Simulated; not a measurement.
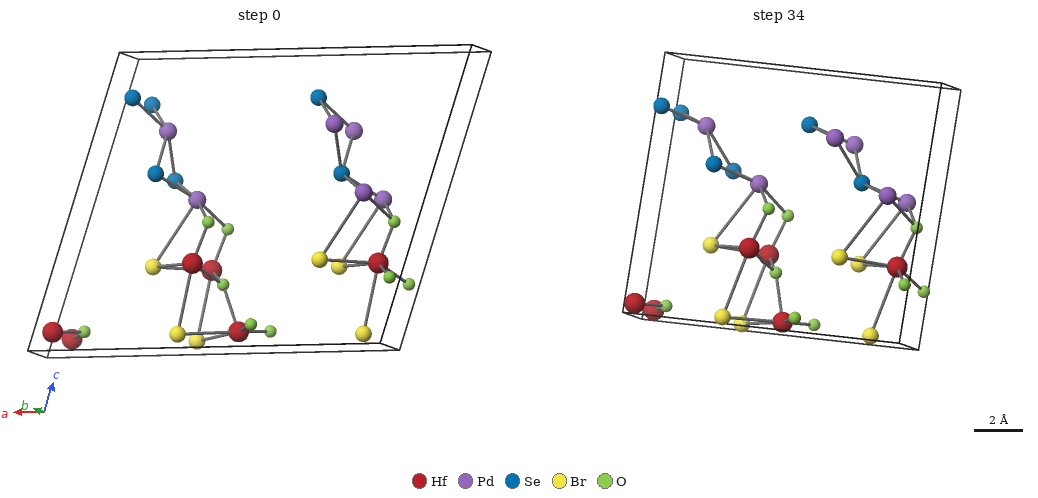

The structure of a crystal of Hf2Pd2Se2Br2O3 (a generated structure, set up in Cm) before (left) and after (right) a relaxation, at one scale.

The picture is a ball-and-stick view of the conventional cell (2 times the calculation's cell), seen from a free direction. Lengths and directions refer to the drawn axes.

The run lets cell and atoms move.

Level of theory: Kohn-Sham DFT of a periodic cell, r2SCAN with D4, built-in PAW.

Input
```yaml
crystal:
  lattice:
    - [7.67722, -1.70971, 0.0]
    - [7.67722, 1.70971, 0.0]
    - [-3.99941, 0.0, 12.58754]
  atoms:
    - { symbol: Hf, position: [0.05486, 0.05486, 0.93856] }
    - { symbol: Hf, position: [0.39372, 0.39372, 0.71691] }
    - { symbol: Pd, position: [0.8208, 0.8208, 0.49036] }
    - { symbol: Pd, position: [0.67714, 0.67714, 0.25693] }
    - { symbol: Se, position: [0.07768, 0.07768, 0.15435] }
    - { symbol: Se, position: [0.21009, 0.21009, 0.412] }
    - { symbol: Br, position: [0.41355, 0.41355, 0.9548] }
    - { symbol: Br, position: [0.75396, 0.75396, 0.71349] }
    - { symbol: O, position: [0.40299, 0.40299, 0.57873] }
    - { symbol: O, position: [0.61446, 0.61446, 0.92698] }
    - { symbol: O, position: [0.96906, 0.96906, 0.77831] }
hamiltonian:
  xc: r2scan
  pseudopotentials: { kind: paw }
  dispersion: d4
kpoints:
  mp_grid: { grid: [6, 6, 2] }
scf:
  occupations: { method: fermi_dirac, width: 0.05 }
output:
  forces: true
  stress: true
  eigenvalues: true
relax:
  f_tol: 0.01
  max_steps: 40
  cell: { stress_tol: 0.05 }
```

Run as
```bash
dft run input.yaml --threads 8 --pin off --max-ram 20480MiB --backend cpu --events-out ev --progress --plain --runs-dir out
```

What changed between the two?

The energy falls by 0.315 eV per cell of the calculation in 26 accepted moves (34 points after the start). Largest force component: 0.49 eV/Å at the start, 0.0061 eV/Å at the end. The pressure goes from −1.62 to 0.00 GPa. The line search rejected the trial steps at points 8, 24, 28, 29, 30, 32 of the run. At 2 points the geometry stayed and the basis and grid were re-selected for the new cell (energy shift of 19.0 meV per cell of the calculation at most each time). A Se atom moves most relative to the cell: 0.92 Å along [1 0 −1]. By element the largest moves are Se 0.92 Å, Pd 0.81 Å, O 0.77 Å, Br 0.73 Å, Hf 0.33 Å. The volume changes by −30.3 %, with a 15.354 → 12.151 Å (−20.9 %), b 3.419 → 3.400 Å (−0.6 %), c 13.208 → 11.160 Å (−15.5 %), β 107.6° → 92.1°. Some distances before and after: Br–Pd 3.401 → 3.309 Å, Br–Hf 3.064 → 3.126 Å, Br–Hf 2.821 → 2.781 Å, Hf–Se 2.764 → 2.737 Å. Bond angles that change, for instance: Hf–Se–Pd 116.1° → 98.0°, Pd–Se–Pd 138.5° → 149.4°, Se–Pd–O 168.6° → 158.9°. The space group stays Cm (No. 8).

Cost: the r2SCAN+D4 cell relaxation behind this (11 atoms in its input) took 15 min on 8 threads of Arm Neoverse V2, with a peak memory of 2.8 GiB. The host was shared with other jobs. The program was a development build.
